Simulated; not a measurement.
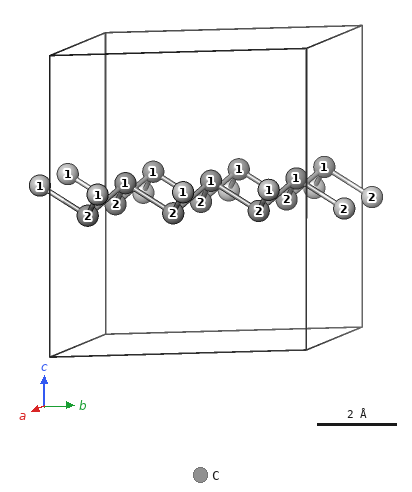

The structure as given in the input (ball-and-stick view of the 2 × 3 repeat of the cell, with the vacuum cut short, seen slightly off an axis; neighbours outside the cell are drawn fainter; atoms are numbered from 1 in the order of the input).

**C: single-point calculation**

- system: C (slab, 2 atoms in the cell)
- method: DFT r2SCAN, scalar-relativistic, plane waves, PAW, no spin polarisation

Figures and captions count atoms from 1; the log counts them from 0 in places.

Input:
```yaml
crystal:
  lattice:
    - [2.21, 0.0, 0.0]
    - [-1.105, 1.9139161424, 0.0]
    - [0.0, 0.0, 28.0]
  atoms:
    - { symbol: C, position: [0.3333333333, 0.6666666667, 0.51275] }
    - { symbol: C, position: [0.6666666667, 0.3333333333, 0.48725] }
  periodic: [true, true, false]
basis:
  ecutwfc: 500
kpoints:
  mp_grid: { grid: [21, 21, 1] }
hamiltonian:
  xc: r2scan
scf:
  occupations: { method: gaussian, width: 0.1 }
output:
  forces: true
  stress: true
  eigenvalues: true
  write_density: true
  write_potential: true
  elf: true
  volumetric_format: npy
```

Machine: 4 threads of AMD EPYC (Zen 5), 16 GiB of memory available, shared host.

Launch command:
```bash
dft run input.yaml --threads 4 --pin off --max-ram 12288MiB --backend cpu --events-out ev --progress --plain --runs-dir out
```

Output:
```
Engine: dft, x86_64-unknown-linux-gnu
Pseudopotentials: kind: paw
Pseudopotential: C, paw, valence charge 4, recommended cutoff 500 eV (meta_gga), C.paw
Functional definition: r2SCAN
  parameter k0 = 0.174
  parameter k1 = 0.065
  parameter a1 = 4.9479
  exchange = r2scan_x(k0 = k0, k1 = k1, a1 = a1)
  correlation = r2scan_c
Crystal: 2 atoms, lattice volume = 118.433 Å³
Basis set: ecut = 500 eV, 2917 PW (Γ), exchange–correlation on 72×72×864 points (64 copies of the dense FFT grid, shifted against one another)
Bands: 8, of which v1, the nominal top of the filled ones, is band 4 counted from 1 (3 counted from 0)
Symmetry: 12 space group operations
Space group: P-3m1 (ITA 164), of the structure as read, at distance tolerance 4.9e-5 Å
k-points: 48 of 441
Non-local potential: C, projectors of the file, l = 0: 2, l = 1: 2, l = 2: 1
PAW form: soft (Blöchl's): semilocal exchange-correlation on the pseudo side does not see the compensation charge
PAW frozen core: C, regenerated for the run's functional (the file was generated under x = pbe(κ = 0.804, μ = 0.2195149727645171), c = pbe(β = 0.06672455060314922))
PAW one-centre angular grid: C, 302 points (default); XC on 239 of its mesh's 2573 points in the sphere
Initial density: superposition of atomic densities (neutral atoms: chi_scale 0, normalization atom), corrected by the library's trained network
Initial wavefunctions: pseudopotential atomic-orbital guess
Functional: x = r2scan, c = r2scan; τ floored in thin density (d = 2e-4 eV/Å³)
SCF iter   1: F=—  HF=-497.477114 eV  |F-HF|=—  |Δ(HF+E_count)|=         —  Δρ=6.01e-3  dr2=1.77e-2  dr2_τ=3.41e-1  ethr=1.77e-3  ⟨swp⟩=8.1  Hψ=3948  notcnv=0
preconditioner: auto → LDOS  [metal: Δε(μ)=0.027 eV  Ē_g=15.685 eV  σ=0.100 eV  W_gap=0.15  n_scr=14 (ndim 8)  ℏωp=9.6 eV  f_vac=0.811  D(μ)=1.30/eV (n_scr^D=12)  β→1.0]
SCF iter   2: F=—  HF=-497.526223 eV  |F-HF|=—  |Δ(HF+E_count)|=   4.91e-2  Δρ=1.42e-3  dr2=2.51e-3  dr2_τ=1.78e-4  ethr=2.21e-4  ⟨swp⟩=3.5  Hψ=1323  notcnv=0  defer=4
SCF iter   3: F=—  HF=-497.526084 eV  |F-HF|=—  |Δ(HF+E_count)|=   1.39e-4  Δρ=7.66e-4  dr2=5.30e-4  dr2_τ=6.05e-5  ethr=3.14e-5  ⟨swp⟩=3.1  Hψ=865  notcnv=0  defer=4
SCF iter   4: F=—  HF=-497.526407 eV  |F-HF|=—  |Δ(HF+E_count)|=   3.23e-4  Δρ=1.20e-4  dr2=3.54e-5  dr2_τ=6.67e-7  ethr=6.63e-6  ⟨swp⟩=3.1  Hψ=799  notcnv=0  defer=4
SCF iter   5: F=—  HF=-497.526439 eV  |F-HF|=—  |Δ(HF+E_count)|=   3.21e-5  Δρ=2.23e-5  dr2=2.27e-6  dr2_τ=1.20e-8  ethr=4.43e-7  ⟨swp⟩=3.1  Hψ=827  notcnv=0  defer=4
SCF iter   6: F=-497.526440 eV  HF=-497.526440 eV  |F-HF|=1.23e-7  |Δ(HF+E_count)|=   5.14e-7  Δρ=5.32e-6  dr2=6.38e-8  dr2_τ=7.61e-10  ethr=1.25e-9  ⟨swp⟩=18.3  Hψ=4608  notcnv=0
SCF 1 converged in 6 iterations: F = -497.526440 eV  dr2 = 6.38e-8
  greatest PAW one-centre occupation: 0.722 electrons in one spin orbital (limit 2), on the C atom at site 1 (counted from 0), in its partial waves of l = 0
```

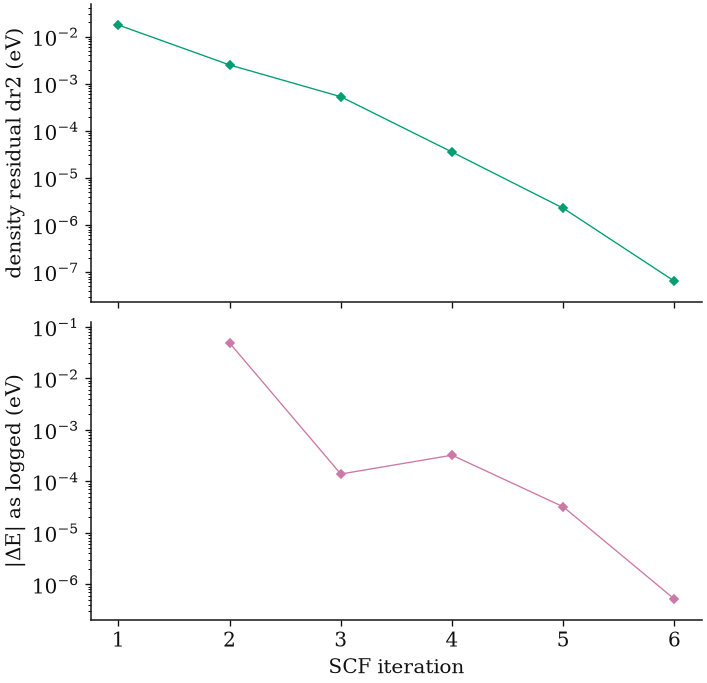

Convergence of the self-consistent field: density residual dr2 and size of the energy change against the SCF iteration. The residual falls at every step.

```
WARN: The output density's exchange-correlation potential varies sharply where the density is thin. Do not read a vacuum level from v_tot or v_xc, or from such a field of the output density. On a cell that repeats whose density bears no net charge and no dipole along the vacuum's axis use v_es (v_loc + v_h of the components); under efield.dipole_correction with no amplitude use v_es + v_field, which holds any external_charges[].barrier, or the levels of the report's work_function block, which leave it out; under a non-zero efield.amplitude the vacuum is tilted and has no level; on a cell that repeats and bears such a dipole with no correction it is tilted too, and efield.dipole_correction with no amplitude gives each side of its ramp a level where efield: is served; in a cell that repeats whose density bears a net charge (total_charge, or a fill off its count) it is curved and has none; of a slab under crystal.periodic whose density bears no net charge use v_es, which has a level on each side, short of where the two are joined; of another it falls or rises all the way out and has none; of a slab beside external_charges read slab_vacuum_level instead, which it has where they leave it neutral. The grid or the basis barely resolves most such structure, and the values can differ between equally converged runs; as a rule a tighter scf.convergence.dr2_threshold does not remove it. Where the density itself ripples (under the LDA too) a higher basis.ecutwfc lessens it. The files hold the spikes' plane waves up to the density's cutoff. Files: v_tot_of_output_density and the like, and their columns of v_z.tsv (output.write_potential); v_xc_of_output_density and the like, and their columns of v_comp_z.tsv (output.write_potential_components). Measured: with its Gaussian average of σ = 0.25 Å subtracted twice, the exchange-correlation potential is over 0.1 eV at 1440 of the grid points where the equally averaged density (valence and model cores) is under 1e-3 e/Å³, and 0.234 eV at the most among them, at an averaged density of 7.7e-10 e/Å³. The input density's (outcome.potential() and, of a run that writes arrays, v_tot and v_xc) is over 0.1 eV, so measured, at 1006 points of its own thin density, 0.603 eV at the most. See output.write_potential in the manual, Limitations
SCF converged after 6 iterations
Free energy (F): -497.526440 eV
Harris-Foulkes:  -497.526440 eV  (|F-HF|=1.23e-7)
Internal energy: -497.520304 eV  (E = F + TS)
E sigma→0 (E₀):  -497.523372 eV
Entropy (-TS):   -0.006135 eV (-3.068 meV/atom)
Fermi energy:    -5.091646 eV
--- Per-component energies (eV) ---
  E_band       = -109.229325
  E_kinetic    = 182.832880
  E_local      = -8834.411629  (includes V_loc(G=0)·N_el)
  E_nonlocal   = 56.172008
  E_hartree    = 4311.284250
  E_xc         = -94.691957
  E_vxc        = -131.450371  (∫ρ·V_xc dr)
  E_paw        = -200.962687  (= ΣΔE_a)
  E_vpaw       = -12.357657  (= ΣTr[D̂ρ^β])
  E_aug_tail   = 0.000007  (compensation charges beyond the density's cutoff)
  E_vtau       = 7.434292  (kinetic-family band-sum trace: ∫τ·v_τ [+ j·A + Jᵃ·Aᵃ] dr)
  E_ewald      = 4082.306370
  E_core_change = -0.049547  (= ΣΔE_core)
  E_smearing   = -0.006135  (= −TS)
  E_closure    = 0.000000  (closes the sum)
  Σ components = -497.526440   (vs F -497.526440, Δ=0.00e0)
--- Forces (eV/Å), atoms counted from 1 ---
  atom   1  C     -0.00000000     0.00000000    -8.76874585
  atom   2  C      0.00000000     0.00000000     8.76874585
  max |Σ_I F_I| component: 0.00e0 eV/Å
--- 2D stress c σ (N/m, compression-positive) ---
       40.885302      -0.000000       0.000000
        0.000000      40.885302       0.000000
        0.000000       0.000000       0.000000
  P = ½ c Tr σ = 40.8853 N/m
--- Band table (eV; the first three rows and the last of 48) ---
  k-point 0: bands = ["-27.2625", "-14.5817", "-5.8589", "-3.0883", "-3.0883", "-0.3525 (-0.3549°)", "0.0230", "0.5092"]
  k-point 1: bands = ["-27.1883", "-14.5054", "-5.7905", "-3.4542", "-3.2753", "-0.2573 (-0.2598°)", "0.1138", "0.6029"]
  k-point 2: bands = ["-26.9657", "-14.2781", "-5.5896", "-4.4515", "-3.7728", "0.0243 (0.0218°)", "0.3855", "0.8829"]
  k-point 47: bands = ["-17.3652", "-17.3652", "-14.9374", "-5.3686", "-5.3686", "1.7025", "9.5644", "9.5644"]
  ° read free of the cell's end (the report's vacuum.weakly_bound_levels)
```

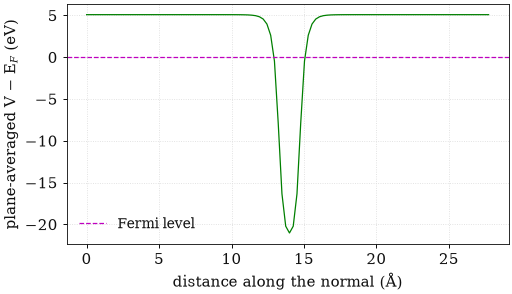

Plane average of the electrostatic potential energy of an electron across the cell, from the Fermi level. The vacuum level lies 5.09 eV above the Fermi level.

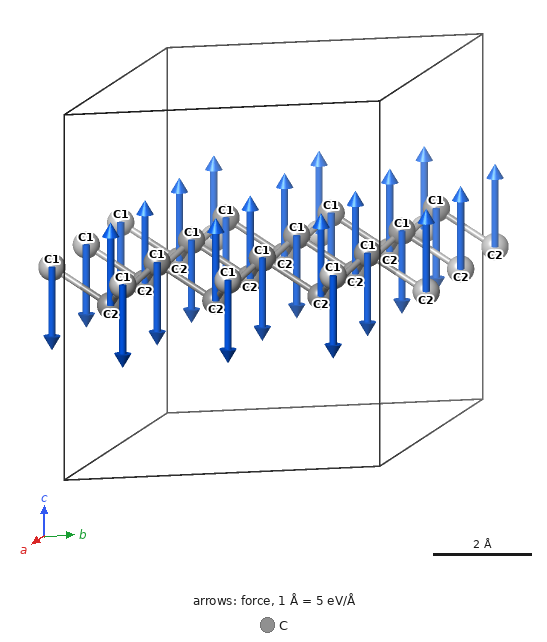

Forces on the atoms as blue arrows (ball-and-stick view of the 3 × 3 repeat of the cell, with the vacuum cut short, seen slightly off an axis; neighbours outside the cell are drawn fainter; atoms are numbered from 1 in the order of the input). The largest act on C1, C2 (8.77 eV/Å). The geometry is not a stationary point of this energy.

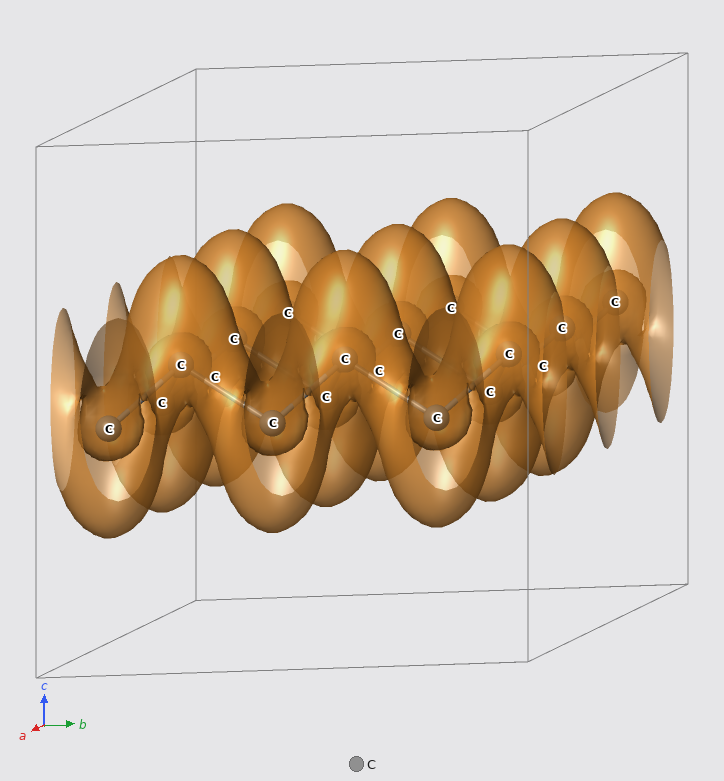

Isosurface of the ELF at 0.6 (orange), seen slightly off an axis. Only the valence region is drawn (cores and ρ < 0.01 e/Å³ removed). Sticks mark near contacts. Counts are for one cell; the picture repeats the cell along the surface. The fields are those of the smooth PAW valence density.

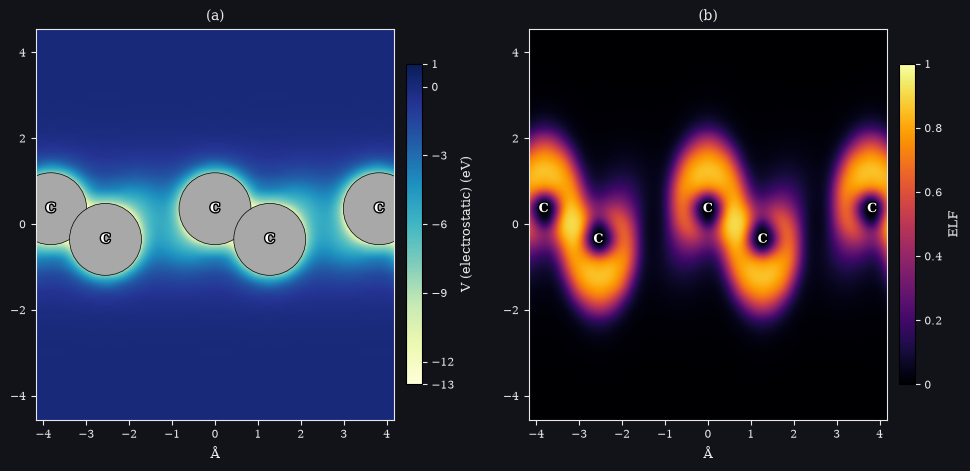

(a) electrostatic potential energy of an electron; (b) electron localisation function on the (110) plane of the calculation cell, a cut from vacuum to vacuum. Grey discs, where drawn, cover atomic cores. The plane passes through C nuclei.

Summary:

```csv
quantity,value
outcome,converged
electrons treated,8
free energy,−497.5264 eV
"work function, top face",5.09 eV
"work function, bottom face",5.09 eV
Fermi energy,−5.092 eV
gap on the k-point mesh,none (metallic)
work function (upper face),5.09 eV
largest force (length of the vector),8.769 eV/Å
wall time,1.2 s (CPU time 4.1 s)
peak memory,0.74 GiB
```

Warnings of the run: the exchange-correlation potential is rough where the density is thin.
